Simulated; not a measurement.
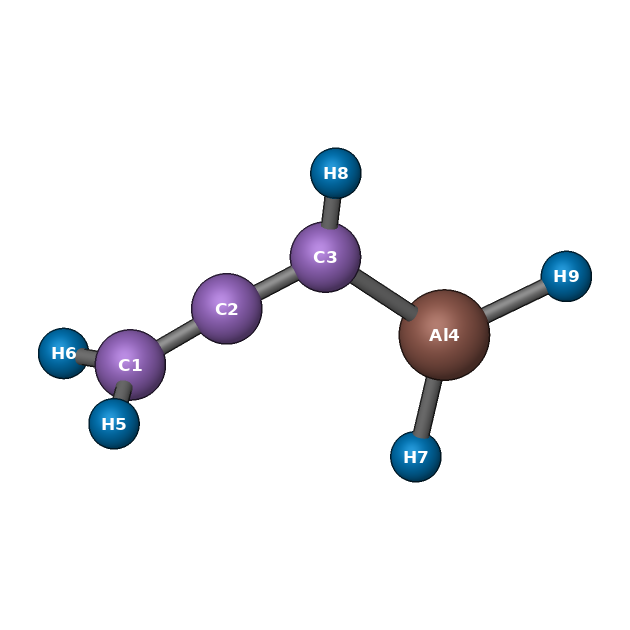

The questions are on Mulliken charges. Computed geometry: PBE0-D4/def2-TZVP optimisation. No frequency run is at hand to confirm it as a minimum. Properties computed with RKS PBE0-D4/def2-TZVP.

Which atom carries the highest charge (most positive or least negative)?

Answer. Al4 (0.38 e).

And the lowest?

Answer. C3 (−0.41 e).

List the Mulliken charges.

```
atom  value (e)
  C1      −0.33
  C2       0.10
  C3      −0.41
 Al4       0.38
  H5       0.15
  H6       0.15
  H7      −0.09
  H8       0.15
  H9      −0.10
```

Mulliken values depend strongly on the basis set and can even reverse the polarity of a bond.

A run of the PBE0-D4/def2-TZVP calculation behind this (9 atoms in its input) took 19 s of wall time on 2 threads of Intel Xeon Platinum 8488C. The host was shared, and the program was a development build.
